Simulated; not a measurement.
Geometry relaxation of AlNH6F2

- system: AlNH6F2
- method: RKS PBE/cc-pVDZ

The input holds or restrains some coordinates. It belongs to a series of runs on one base structure; here: pulled along the bonds that form and break, towards end B. Figures and captions count atoms from 1; the log counts them from 0 in places.

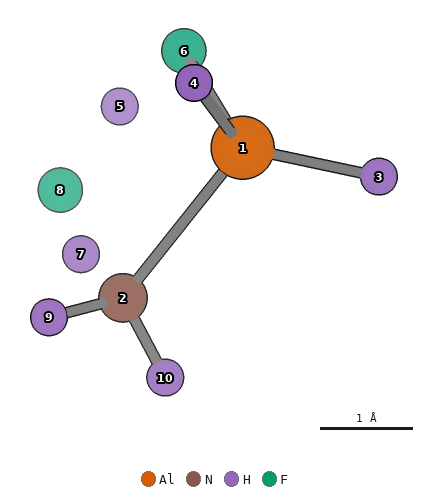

The structure as given in the input (ball-and-stick view, seen at a tilt; atoms are numbered from 1 in the order of the input). Sticks mark near contacts. Bond lengths as drawn: Al–F 2.11 Å, Al–H 1.54 Å, Al–N 2.24 Å and H–N 1.01 Å.

**The input**
```yaml
crystal:
  periodic: [false, false, false]
  atoms:
    - { symbol: Al, position_ang: [-1.1834, 0.8347, -0.1057] }
    - { symbol: "N", position_ang: [0.5064, -0.329, -0.9982] }
    - { symbol: H, position_ang: [-2.5396, 0.1315, -0.2652] }
    - { symbol: H, position_ang: [-1.0627, 2.3562, -0.2746] }
    - { symbol: H, position_ang: [0.5946, -0.4444, 1.7031] }
    - { symbol: F, position_ang: [-0.347, 0.295, 1.7551] }
    - { symbol: H, position_ang: [1.1351, -0.8285, 0.0699] }
    - { symbol: F, position_ang: [1.457, -1.1046, 1.1999] }
    - { symbol: H, position_ang: [1.1931, 0.2117, -1.5115] }
    - { symbol: H, position_ang: [0.2465, -1.1228, -1.5728] }
basis:
  gaussian: { orbitals: cc-pVDZ }
hamiltonian:
  xc: pbe
relax:
  f_tol: 0.15
  max_steps: 25
  restrain:
    - { distance: [0, 5], at: 1.78, k: 30.0 }
    - { distance: [4, 7], at: 0.88, k: 30.0 }
    - { distance: [6, 1], at: 1.02, k: 30.0 }
    - { distance: [0, 1], at: 3.22, k: 30.0 }
    - { distance: [4, 5], at: 2.18, k: 30.0 }
    - { distance: [6, 7], at: 2.18, k: 30.0 }
```

Run as:
```bash
dft run input.yaml --threads 2 --pin off --max-ram 3072MiB --backend cpu --events-out ev --progress --plain --runs-dir out
```

**Log**
```
The last accepted step is kept in [file] (removed where the run ends without a failure and the disk answers)
Engine: dft, x86_64-unknown-linux-gnu
Functional definition: PBE
  parameter kappa = 0.804
  parameter beta = 0.06672455060314922
  exchange = pbe_x(kappa = kappa, mu = beta*pi^2/3)
  correlation = pbe_c(beta = beta)
1071 factors; their error is unknown
mean field evaluation 1: about -13601.3526 eV, gradient 6.5e1 eV
mean field evaluation 2: about -13579.5071 eV, gradient 1.1e2 eV
mean field evaluation 4: about -13609.2749 eV, gradient 9.5e0 eV
mean field evaluation 8: about -13609.4104 eV, gradient 2.3e-1 eV
mean field evaluation 16: about -13609.3607 eV, gradient 5.7e-5 eV
mean field -13609.36069519 eV, -500.1347807921 hartree, gradient 5.7e-5 eV, S^2 0.000000; 0 other end points of the search recorded, 0 dependent functions left out
the calculation of the forces begins
reference -13609.36073899 eV, -500.1347824020 hartree; 22, 22 occupied and 68, 68 virtual orbitals, 1071 factors
relax step   1: F+E_penalty+E_count = -13609.36069519 eV  Δ(F+E_penalty+E_count) = +0.000e0 eV  max|allowed force component| = 2.703e0 eV/Å  E_restraint = 47.78223228 eV  max|allowed force component, restraints' pulls added| = 3.634e1 eV/Å  Δτ_max = 0.0000 Å  (26 SCF iters, accepted)
  distance Al 0 - F 5 = 2.1103 Å
  distance H 4 - F 7 = 1.1970 Å
  distance H 6 - N 1 = 1.3363 Å
  distance Al 0 - N 1 = 2.2374 Å
  distance H 4 - F 5 = 1.1983 Å
  distance H 6 - F 7 = 1.2070 Å
these checks for a lower state are left out or cut short: starts, cluster_reference, orbital_swaps, neighbouring_geometries, increment
1071 factors; their error is unknown
mean field -13609.60406277 eV, -500.1437243860 hartree, gradient 5.5e-6 eV, S^2 0.000000; 0 other end points of the search recorded, 0 dependent functions left out
the calculation of the forces begins
reference -13609.60410686 eV, -500.1437260060 hartree; 22, 22 occupied and 68, 68 virtual orbitals, 1071 factors
relax step   2: F+E_penalty+E_count = -13609.60406277 eV  Δ(F+E_penalty+E_count) = -2.434e-1 eV  max|allowed force component| = 3.359e0 eV/Å  E_restraint = 20.44982174 eV  max|allowed force component, restraints' pulls added| = 2.327e1 eV/Å  Δτ_max = 0.1984 Å  (34 SCF iters, accepted)
  distance Al 0 - F 5 = 1.9412 Å
  distance H 4 - F 7 = 1.0437 Å
  distance H 6 - N 1 = 1.1211 Å
  distance Al 0 - N 1 = 2.5853 Å
  distance H 4 - F 5 = 1.5065 Å
  distance H 6 - F 7 = 1.5138 Å
these checks for a lower state are left out or cut short: starts, cluster_reference, orbital_swaps, neighbouring_geometries, increment
1071 factors; their error is unknown
mean field evaluation 32: about -13609.0106 eV, gradient 2.6e-5 eV
mean field -13609.01061020 eV, -500.1219154060 hartree, gradient 2.6e-5 eV, S^2 0.000000; 0 other end points of the search recorded, 0 dependent functions left out
the calculation of the forces begins
reference -13609.01065462 eV, -500.1219170387 hartree; 22, 22 occupied and 68, 68 virtual orbitals, 1071 factors
relax step   3: F+E_penalty+E_count = -13609.01061020 eV  Δ(F+E_penalty+E_count) = +5.935e-1 eV  max|allowed force component| = 4.994e0 eV/Å  E_restraint = 4.45094304 eV  max|allowed force component, restraints' pulls added| = 8.700e0 eV/Å  Δτ_max = 0.1950 Å  (33 SCF iters, accepted)
  distance Al 0 - F 5 = 1.7777 Å
  distance H 4 - F 7 = 0.8591 Å
  distance H 6 - N 1 = 0.9400 Å
  distance Al 0 - N 1 = 2.8884 Å
  distance H 4 - F 5 = 1.8894 Å
  distance H 6 - F 7 = 1.8710 Å
these checks for a lower state are left out or cut short: starts, cluster_reference, orbital_swaps, neighbouring_geometries, increment
1071 factors; their error is unknown
mean field -13609.11619604 eV, -500.1257956144 hartree, gradient 1.8e-5 eV, S^2 0.000000; 0 other end points of the search recorded, 0 dependent functions left out
the calculation of the forces begins
reference -13609.11624048 eV, -500.1257972472 hartree; 22, 22 occupied and 68, 68 virtual orbitals, 1071 factors
relax step   4: F+E_penalty+E_count = -13609.11619604 eV  Δ(F+E_penalty+E_count) = -1.056e-1 eV  max|allowed force component| = 1.822e0 eV/Å  E_restraint = 0.52982043 eV  max|allowed force component, restraints' pulls added| = 2.710e0 eV/Å  Δτ_max = 0.1993 Å  (28 SCF iters, accepted)
  distance Al 0 - F 5 = 1.7391 Å
  distance H 4 - F 7 = 0.9220 Å
  distance H 6 - N 1 = 0.9783 Å
  distance Al 0 - N 1 = 3.1055 Å
  distance H 4 - F 5 = 2.0923 Å
  distance H 6 - F 7 = 2.0834 Å
these checks for a lower state are left out or cut short: starts, cluster_reference, orbital_swaps, neighbouring_geometries, increment
1071 factors; their error is unknown
mean field -13609.28374461 eV, -500.1319529108 hartree, gradient 2.4e-5 eV, S^2 0.000000; 0 other end points of the search recorded, 0 dependent functions left out
the calculation of the forces begins
reference -13609.28379057 eV, -500.1319545994 hartree; 22, 22 occupied and 68, 68 virtual orbitals, 1071 factors
relax step   5: F+E_penalty+E_count = -13609.28374461 eV  Δ(F+E_penalty+E_count) = -1.675e-1 eV  max|allowed force component| = 1.245e0 eV/Å  E_restraint = 0.06681956 eV  max|allowed force component, restraints' pulls added| = 7.690e-1 eV/Å  Δτ_max = 0.1928 Å  (27 SCF iters, accepted)
  distance Al 0 - F 5 = 1.7575 Å
  distance H 4 - F 7 = 0.9294 Å
  distance H 6 - N 1 = 1.0171 Å
  distance Al 0 - N 1 = 3.1873 Å
  distance H 4 - F 5 = 2.1596 Å
  distance H 6 - F 7 = 2.1758 Å
these checks for a lower state are left out or cut short: starts, cluster_reference, orbital_swaps, neighbouring_geometries, increment
1071 factors; their error is unknown
mean field -13609.34723314 eV, -500.1342860711 hartree, gradient 2.7e-5 eV, S^2 0.000000; 0 other end points of the search recorded, 0 dependent functions left out
the calculation of the forces begins
reference -13609.34728008 eV, -500.1342877961 hartree; 22, 22 occupied and 68, 68 virtual orbitals, 1071 factors
relax step   6: F+E_penalty+E_count = -13609.34723314 eV  Δ(F+E_penalty+E_count) = -6.349e-2 eV  max|allowed force component| = 1.192e0 eV/Å  E_restraint = 0.04261851 eV  max|allowed force component, restraints' pulls added| = 1.526e-1 eV/Å  Δτ_max = 0.0882 Å  (26 SCF iters, accepted)
  distance Al 0 - F 5 = 1.7606 Å
  distance H 4 - F 7 = 0.9208 Å
  distance H 6 - N 1 = 1.0259 Å
  distance Al 0 - N 1 = 3.1948 Å
  distance H 4 - F 5 = 2.1691 Å
  distance H 6 - F 7 = 2.1762 Å
these checks for a lower state are left out or cut short: starts, cluster_reference, orbital_swaps, neighbouring_geometries, increment
1071 factors; their error is unknown
mean field -13609.29910802 eV, -500.1325175055 hartree, gradient 2.6e-5 eV, S^2 0.000000; 0 other end points of the search recorded, 0 dependent functions left out
the calculation of the forces begins
reference -13609.29915455 eV, -500.1325192153 hartree; 22, 22 occupied and 68, 68 virtual orbitals, 1071 factors
relax step   7: F+E_penalty+E_count = -13609.29910802 eV  Δ(F+E_penalty+E_count) = +4.813e-2 eV  max|allowed force component| = 1.166e0 eV/Å  E_restraint = 0.06432220 eV  max|allowed force component, restraints' pulls added| = 1.923e0 eV/Å  Δτ_max = 0.1948 Å  (27 SCF iters, rejected (line search))
  distance Al 0 - F 5 = 1.7725 Å
  distance H 4 - F 7 = 0.9218 Å
  distance H 6 - N 1 = 1.0528 Å
  distance Al 0 - N 1 = 3.1880 Å
  distance H 4 - F 5 = 2.1667 Å
  distance H 6 - F 7 = 2.1657 Å
these checks for a lower state are left out or cut short: starts, cluster_reference, orbital_swaps, neighbouring_geometries, increment
1071 factors; their error is unknown
mean field evaluation 64: about -13609.3567 eV, gradient 1.3e-1 eV
mean field -13609.35676967 eV, -500.1346365319 hartree, gradient 2.2e-5 eV, S^2 0.000000; 0 other end points of the search recorded, 0 dependent functions left out
the calculation of the forces begins
reference -13609.35681639 eV, -500.1346382489 hartree; 22, 22 occupied and 68, 68 virtual orbitals, 1071 factors
relax step   8: F+E_penalty+E_count = -13609.35676967 eV  Δ(F+E_penalty+E_count) = -9.537e-3 eV  max|allowed force component| = 1.213e0 eV/Å  E_restraint = 0.04308867 eV  max|allowed force component, restraints' pulls added| = 3.270e-2 eV/Å  Δτ_max = 0.0783 Å  (27 SCF iters, accepted)
```

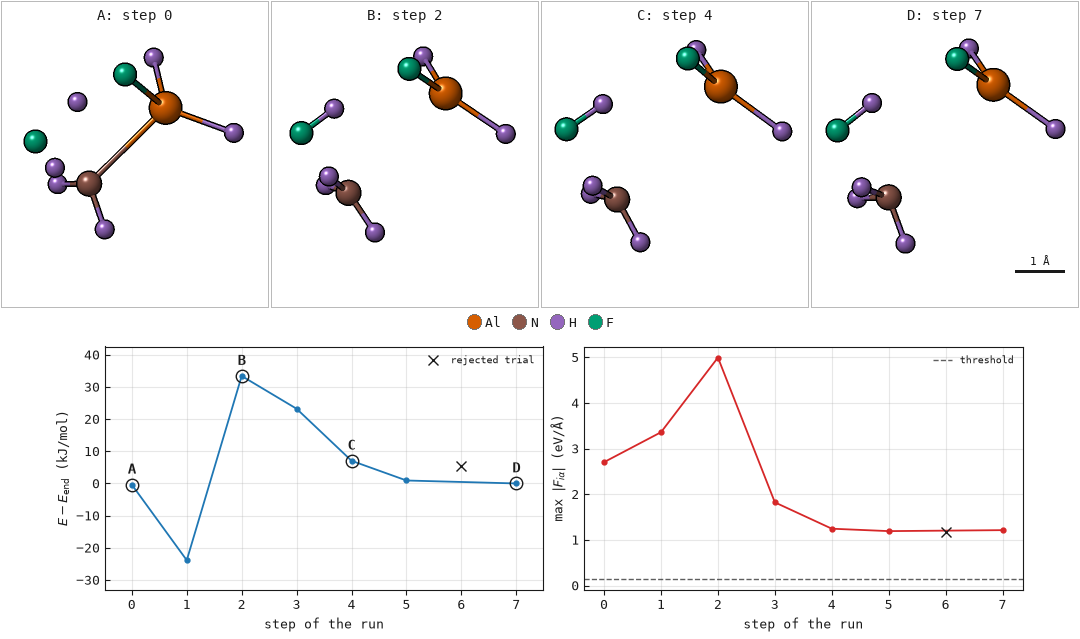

Frames of the restrained relaxation (ball-and-stick view, seen at a tilt) above the curves, on which the letters mark them (the first geometry is step 0 here and step 1 in the log).

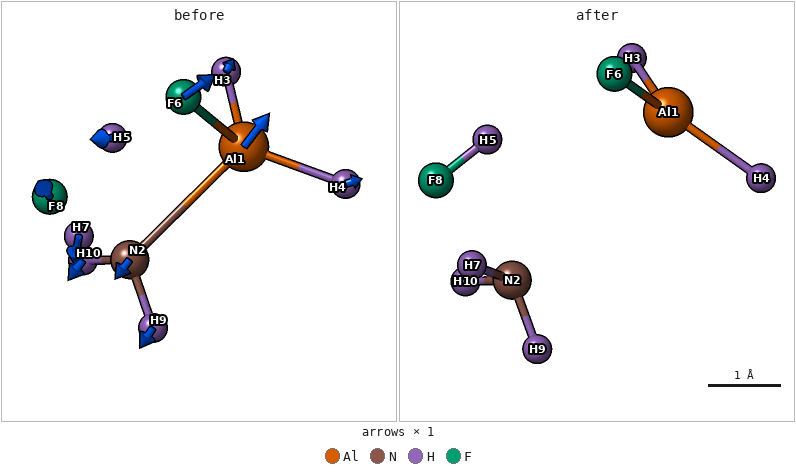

Before (left) and after (right) the restrained relaxation, at one scale (ball-and-stick view, seen at a tilt). The blue arrows give the displacements, at true length. The energy rises by 0.38 kJ/mol in 7 geometry steps. Largest force component: 2.7 eV/Å at the start, 1.2 eV/Å at the end. The line search rejected the trial step at point 6 (counted from 0) and went back. Al1 moves most after the best rigid fit: 0.62 Å. Largest moves by element: Al 0.62 Å, F 0.59 Å, H 0.53 Å, N 0.37 Å. Distances before and after: Al1–N2 2.237 → 3.196 Å, Al1–F6 2.110 → 1.759 Å, N2–H7 1.336 → 1.027 Å, H5–F8 1.197 → 0.921 Å. New bonds form: H5–F8 (1.20 → 0.92 Å), N2–H7 (1.34 → 1.03 Å). Bonds break: Al1–N2 (2.24 → 3.20 Å). Among the angles that change: H3–Al1–H4 120.8° → 128.8°, H3–Al1–F6 108.9° → 114.8°. (Atoms are counted from 1 in the order of the input.)

```
  distance Al 0 - F 5 = 1.7591 Å
  distance H 4 - F 7 = 0.9205 Å
  distance H 6 - N 1 = 1.0265 Å
  distance Al 0 - N 1 = 3.1957 Å
  distance H 4 - F 5 = 2.1682 Å
  distance H 6 - F 7 = 2.1754 Å
1071 factors; their error is unknown
mean field -13609.35676967 eV, -500.1346365319 hartree, gradient 2.2e-5 eV, S^2 0.000000; 1 other end points of the search recorded, 0 dependent functions left out
the calculation of the forces begins
reference -13609.35681639 eV, -500.1346382489 hartree; 22, 22 occupied and 68, 68 virtual orbitals, 1071 factors
Total energy: -13609.35681639 eV, -500.1346382489 hartree
Atom 0 at    -1.573002     1.111706     0.289381 Å, force     0.772721    -0.558418     0.170896 eV/Å
Atom 1 at     0.731679    -0.491195    -1.237561 Å, force    -0.623308     0.473363     0.210506 eV/Å
Atom 2 at    -2.764887     0.174949    -0.208542 Å, force    -0.006542     0.005440     0.007081 eV/Å
Atom 3 at    -1.179069     2.576900    -0.204575 Å, force     0.009360    -0.000594    -0.000143 eV/Å
Atom 4 at     0.899729    -0.678609     1.936330 Å, force    -1.212997     0.920205     0.329869 eV/Å
Atom 5 at    -0.831749     0.619951     1.807025 Å, force     0.026186    -0.035844    -0.504940 eV/Å
Atom 6 at     1.252801    -0.882416    -0.444362 Å, force     0.121845    -0.092583     0.280702 eV/Å
Atom 7 at     1.600905    -1.215701     1.677009 Å, force     0.911211    -0.689211    -0.468599 eV/Å
Atom 8 at     1.400025     0.069390    -1.782010 Å, force     0.015787    -0.007183    -0.007818 eV/Å
Atom 9 at     0.463568    -1.285176    -1.832695 Å, force    -0.014262    -0.015175    -0.017555 eV/Å
Dipole moment:     0.082519    -0.036298    -0.492205 e Å
```

**Trajectory as extended XYZ (Å, eV, eV/Å), 8 frames, from step=1 to step=8**
```
10
Properties=species:S:1:pos:R:3:forces:R:3 step=1 energy=-13609.36069
Al   -1.1834    0.8347   -0.1057    2.4929  -1.7151   0.8663
N     0.5064   -0.3290   -0.9982   -0.6109   0.2969   2.7032
H    -2.5396    0.1315   -0.2652   -0.6515  -0.6290  -0.0475
H    -1.0627    2.3562   -0.2746    0.3446   0.8433  -0.0599
H     0.5946   -0.4444    1.7031    0.0224   0.0204  -0.9038
F    -0.3470    0.2950    1.7551   -0.2396   0.0789  -1.0482
H     1.1351   -0.8285    0.0699   -1.0488   0.8323  -1.4290
F     1.4570   -1.1046    1.1999   -0.4085   0.2903   0.8831
H     1.1931    0.2117   -1.5115    0.3657   0.4168  -0.4616
H     0.2465   -1.1228   -1.5728   -0.2662  -0.4349  -0.5026
10
Properties=species:S:1:pos:R:3:forces:R:3 step=2 energy=-13609.60406
Al   -1.3006    0.9156    0.0325    2.6080  -1.7977   1.6219
N     0.6395   -0.4223   -1.0304   -1.2643   0.7289   3.3586
H    -2.5585    0.1209   -0.2645   -0.9017  -0.7092  -0.2310
H    -1.0600    2.3785   -0.2743    0.3185   1.1506  -0.2679
H     0.7072   -0.5326    1.6907    0.8052  -0.6013  -0.5971
F    -0.4795    0.3952    1.7128   -0.4586   0.2173  -1.4913
H     1.0972   -0.7952   -0.0774   -0.5383   0.4961  -1.9103
F     1.4885   -1.1325    1.3456   -1.2181   0.9130   0.9751
H     1.2168    0.2177   -1.5361    0.8160   0.4782  -0.6902
H     0.2494   -1.1455   -1.5989   -0.1668  -0.8758  -0.7679
10
Properties=species:S:1:pos:R:3:forces:R:3 step=3 energy=-13609.01061
Al   -1.4099    0.9919    0.1544    1.6576  -1.1840   0.8506
N     0.7374   -0.4906   -1.0843   -3.1676   2.4106  -2.3208
H    -2.5754    0.1080   -0.2724   -0.8330  -0.6074  -0.2940
H    -1.0542    2.4008   -0.2834    0.2514   1.0898  -0.3626
H     0.8580   -0.6492    1.7204   -4.9943   3.8695   1.5828
F    -0.6332    0.5103    1.6792   -0.1223   0.0098  -0.5062
H     1.0798   -0.7751   -0.2564    2.0387  -1.6293   3.9885
F     1.5187   -1.1607    1.5210    4.7193  -3.6614  -1.3734
H     1.2344    0.2297   -1.5568    0.6937   0.4988  -0.7337
H     0.2444   -1.1653   -1.6216   -0.2435  -0.7963  -0.8312
10
Properties=species:S:1:pos:R:3:forces:R:3 step=4 energy=-13609.11620
Al   -1.5121    1.0618    0.2174    1.1616  -0.8080   0.0913
N     0.7735   -0.5125   -1.1761   -1.8215   1.3180  -0.0580
H    -2.6102    0.0896   -0.2842   -0.5603  -0.3081  -0.1631
H    -1.0507    2.4431   -0.2989    0.0704   0.6947  -0.2309
H     0.9078   -0.6874    1.7863   -1.2121   0.9462   0.3345
F    -0.7438    0.5945    1.7058    0.1591  -0.1848   0.0109
H     1.1197   -0.8019   -0.3081    1.0552  -0.8295   1.8091
F     1.6276   -1.2500    1.6621    0.8315  -0.6501  -0.3473
H     1.2508    0.2447   -1.6185    0.4524   0.3154  -0.6952
H     0.2373   -1.1821   -1.6859   -0.1362  -0.4936  -0.7514
10
Properties=species:S:1:pos:R:3:forces:R:3 step=5 energy=-13609.28375
Al   -1.5262    1.0730    0.2689    0.7509  -0.5205   0.1845
N     0.7810   -0.5122   -1.2551   -1.2447   0.9560   0.8666
H    -2.7136    0.1345   -0.2182   -0.0549  -0.0559  -0.0273
H    -1.1260    2.5212   -0.2458    0.0348   0.0901  -0.0422
H     0.8910   -0.6597    1.9007   -0.8317   0.6508   0.2289
F    -0.8344    0.6369    1.8245    0.1131  -0.1108  -0.4971
H     1.2294   -0.8680   -0.4143    0.3495  -0.2715   0.2641
F     1.5892   -1.2389    1.6992    0.4927  -0.3913  -0.3482
H     1.3613    0.1610   -1.7524    0.1300  -0.2576  -0.2971
H     0.3483   -1.2479   -1.8074    0.2605  -0.0892  -0.3323
10
Properties=species:S:1:pos:R:3:forces:R:3 step=6 energy=-13609.34723
Al   -1.5921    1.1162    0.2794    0.9654  -0.6235   0.1884
N     0.7462   -0.4815   -1.1992   -0.7636   0.5250   0.2081
H    -2.7796    0.1679   -0.2056   -0.0319   0.0210   0.0142
H    -1.1766    2.5639   -0.2483   -0.0383   0.0155   0.0194
H     0.9111   -0.6929    1.9417   -1.1917   0.9236   0.2870
F    -0.8086    0.6186    1.7754   -0.0716   0.0098  -0.4764
H     1.2946   -0.9161   -0.4490    0.0953  -0.0854   0.2600
F     1.6080   -1.2351    1.6808    0.9077  -0.7021  -0.4404
H     1.3862    0.0895   -1.7613    0.1167   0.0440  -0.0280
H     0.4106   -1.2307   -1.8138    0.0120  -0.1279  -0.0323
10
Properties=species:S:1:pos:R:3:forces:R:3 step=7 energy=-13609.29911 accepted=F
Al   -1.5334    1.0823    0.3201    0.5566  -0.3939   0.3692
N     0.7156   -0.4789   -1.3133   -0.0923  -0.2316   0.3844
H    -2.7417    0.1568   -0.1548    0.0309  -0.0537  -0.0077
H    -1.1470    2.5413   -0.1945    0.0713  -0.0132  -0.0058
H     0.8502   -0.6575    1.9126   -1.1662   0.8837   0.4091
F    -0.8700    0.6600    1.9085    0.0935  -0.0988  -0.8447
H     1.1522   -0.8160   -0.4166   -0.1281   0.0589  -0.6697
F     1.5625   -1.1927    1.6762    0.8219  -0.6131  -0.4985
H     1.4591    0.0266   -1.8274   -0.1298   0.0613   0.2884
H     0.5526   -1.3222   -1.9109   -0.0579   0.4003   0.5753
10
Properties=species:S:1:pos:R:3:forces:R:3 step=8 energy=-13609.35677
Al   -1.5730    1.1117    0.2894    0.7727  -0.5584   0.1709
N     0.7317   -0.4912   -1.2376   -0.6233   0.4734   0.2105
H    -2.7649    0.1749   -0.2085   -0.0065   0.0054   0.0071
H    -1.1791    2.5769   -0.2046    0.0094  -0.0006  -0.0001
H     0.8997   -0.6786    1.9363   -1.2130   0.9202   0.3299
F    -0.8317    0.6200    1.8070    0.0262  -0.0358  -0.5049
H     1.2528   -0.8824   -0.4444    0.1218  -0.0926   0.2807
F     1.6009   -1.2157    1.6770    0.9112  -0.6892  -0.4686
H     1.4000    0.0694   -1.7820    0.0158  -0.0072  -0.0078
H     0.4636   -1.2852   -1.8327   -0.0143  -0.0152  -0.0176
```

**Summary**

| quantity | value |
| --- | --- |
| outcome | converged under the restraints of the input |
| total energy | −13609.3568 eV |
| mean-field energy | −13609.3568 eV |
| largest force (length of the vector) at the end, held atoms and coordinates included | 1.558 eV/Å |
| hardware | 2 threads of Intel Xeon (Granite Rapids), 16 GiB of memory available, shared host |
| wall time | 7.6 s (CPU time 14 s) |
| peak memory | 0.14 GiB |
